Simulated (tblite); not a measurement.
# CH2Cl2OSi (SMILES ClC1(Cl)O[SiH2]1): GFN1-xTB

Aim: the vertical singlet–triplet gap of CH2Cl2OSi at GFN1-xTB, from 2 runs. 

The calculation is run with tblite 0.8.0.

31 further runs of the same task are left out: 31 set aside as unsound or not needed.

### Step 1. The structure to begin with

The species is CH2Cl2OSi (7 atoms), meant as a singlet with charge 0. SMILES: `ClC1(Cl)O[SiH2]1`. The shape is that of a GFN2-xTB optimisation.

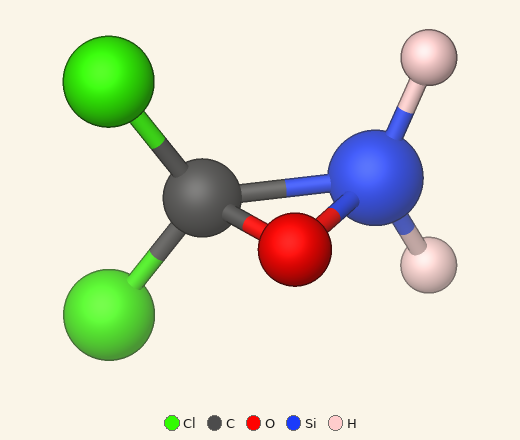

Viewed from a chosen angle; chlorine green, carbon dark grey, oxygen red, silicon blue, hydrogen pink.

### Step 2. Energy and forces at GFN1-xTB

File job.py:

```python
# GFN1-xTB energy and gradient
import json
import numpy as np
from tblite.interface import Calculator

symbols = ["Cl", "C", "Cl", "O", "Si", "H", "H"]
numbers = np.array([17, 6, 17, 8, 14, 1, 1])
positions = np.array([
    [-0.604840, -1.383860, 1.735460],
    [0.026210, -0.777420, 0.221520],
    [0.466490, -2.079670, -0.860670],
    [1.075570, 0.159010, 0.402890],
    [-0.156530, 0.995260, -0.332530],
    [-0.880360, 1.855910, 0.570940],
    [0.073460, 1.230770, -1.737600],
]) / 0.5291772

xtb = Calculator("GFN1-xTB", numbers, positions, charge=0, uhf=0)
xtb.set("verbosity", 0)
xtb.set("accuracy", 0.1)
xtb.add("spin-polarization", 1.0)
result = xtb.singlepoint()

print(f"E(total): {result.get('energy'):.8f} Eh")
eps = np.atleast_2d(result.get("orbital-energies")) * 27.211386
occ = np.atleast_2d(result.get("orbital-occupations"))
filled = occ.sum(axis=0) if eps.shape[0] == 1 else occ[0]
homo = np.nonzero(filled > 0.5)[0].max()
print(f"HOMO {eps[0, homo]:.4f} eV")
if homo + 1 < eps.shape[1]:
    print(f"LUMO {eps[0, homo + 1]:.4f} eV, gap {eps[0, homo + 1] - eps[0, homo]:.4f} eV")
mu = result.get("dipole") * 2.541746
print(f"|mu|: {np.linalg.norm(mu):.4f} D, components " + " ".join(f"{c:.4f}" for c in mu))
q = result.get("charges")
g = result.get("gradient")
print("atom     charge      dE/dx        dE/dy        dE/dz   (Eh/bohr)")
for i, s in enumerate(symbols):
    print(f"{s:<2}{i + 1:<3} {q[i]:9.4f} {g[i, 0]:12.7f} {g[i, 1]:12.7f} {g[i, 2]:12.7f}")
print(f"gradient norm {np.linalg.norm(g):.6f} Eh/bohr")
out = {k: np.asarray(result.get(k)).tolist() for k in ("energy", "gradient", "charges", "dipole", "orbital-energies", "orbital-occupations")}
out.update(symbols=symbols, positions=(positions * 0.529177210903).tolist())
json.dump(out, open("results.json", "w"))
```

Command:

```console
$ python job.py
```

The log of the run:

```text
E(total): -18.25569031 Eh
HOMO -11.0807 eV
LUMO -6.8714 eV, gap 4.2092 eV
|mu|: 4.3998 D, components -1.8247 3.6139 -1.7228
atom     charge      dE/dx        dE/dy        dE/dz   (Eh/bohr)
Cl1     -0.1348    0.0002948    0.0030836   -0.0081330
C 2      0.3132    0.0309791   -0.0012994    0.0133298
Cl3     -0.1351   -0.0045770    0.0061865    0.0037217
O 4     -0.4241   -0.0239729   -0.0218029   -0.0040634
Si5      0.4134    0.0004990    0.0192793   -0.0048005
H 6     -0.0162   -0.0030857   -0.0017801    0.0035812
H 7     -0.0163   -0.0001373   -0.0036671   -0.0036358
gradient norm 0.052931 Eh/bohr
```

Run time: 0.39 s. Hardware: 1 thread of Intel Xeon at 2.50GHz (Skylake/Cascade Lake), shared host.

### Step 3. The triplet, same level

File run.py:

```python
"""GFN1-xTB energy and gradient with ASE"""
import json
import numpy as np
from ase import Atom, Atoms
from tblite.ase import TBLite
from ase.units import kcal, mol as mol_
from ase.units import Debye

atoms = Atoms([
    Atom("Cl", (-0.604840, -1.383860, 1.735460)),
    Atom("C", (0.026210, -0.777420, 0.221520)),
    Atom("Cl", (0.466490, -2.079670, -0.860670)),
    Atom("O", (1.075570, 0.159010, 0.402890)),
    Atom("Si", (-0.156530, 0.995260, -0.332530)),
    Atom("H", (-0.880360, 1.855910, 0.570940)),
    Atom("H", (0.073460, 1.230770, -1.737600)),
])
start = atoms.get_positions()

atoms.calc = TBLite(
    method="GFN1-xTB",
    charge=0,
    multiplicity=3,
    accuracy=0.1,
    spin_polarization=1.0,
    verbosity=0,
)
print(f"E: {atoms.get_potential_energy() / (kcal / mol_):.6f} kcal/mol")
print(f"Dipole: {np.linalg.norm(atoms.get_dipole_moment()) / Debye:.4f} D")
print("Charges:", np.round(atoms.get_charges(), 4))
print("Forces (eV/angstrom):")
for a, F in zip(atoms, atoms.get_forces()):
    print(f"{a.symbol:<2} {F[0]:11.6f} {F[1]:11.6f} {F[2]:11.6f}")
json.dump(dict(energy=atoms.get_potential_energy(), forces=atoms.get_forces().tolist(), dipole=atoms.get_dipole_moment().tolist(), charges=atoms.get_charges().tolist(),
               symbols=atoms.get_chemical_symbols(), start=start.tolist(), final=atoms.positions.tolist()), open("results.json", "w"))
```

Command:

```console
$ python run.py
```

The log of the run:

```text
E: -11358.173451 kcal/mol
Dipole: 1.7087 D
Charges: [-0.0704  0.3528 -0.0709 -0.4067  0.2421 -0.0234 -0.0236]
Forces (eV/angstrom):
Cl   -0.556097   -0.006751    1.042401
C     1.651825   -2.000381    1.214144
Cl    0.284177   -0.551274   -0.998546
O    -1.054330   -0.736212   -0.233197
Si   -0.331898    3.377752   -1.060079
H     0.114601   -0.113271   -0.253898
H    -0.108277    0.030137    0.289175
```

Run time: 0.43 s. Hardware: 1 thread of Intel Xeon at 2.50GHz (Skylake/Cascade Lake), shared host.

### Step 4. What came out

Level: GFN1-xTB.

| quantity | value |
| --- | --- |
| singlet: total energy | -18.25569 Eh |
| singlet: dipole moment | 4.40 D |
| singlet: HOMO energy | -11.08 eV |
| singlet: LUMO energy | -6.87 eV |
| singlet: HOMO–LUMO gap | 4.21 eV |
| singlet: largest force on an atom | 1.736 eV/Å |
| triplet: total energy | -18.10040 Eh |
| triplet: dipole moment | 1.71 D |
| triplet: largest force on an atom | 3.556 eV/Å |
| vertical energy of the triplet above the singlet | 4.226 eV |

In words: At this shape the triplet lies 4.23 eV (408 kJ/mol) above the singlet. The largest force (singlet) is 1.74 eV/Å: the shape isn't a stationary point for this species at this level. Mulliken charges (singlet) run from -0.42 on O4 to +0.41 on Si5.
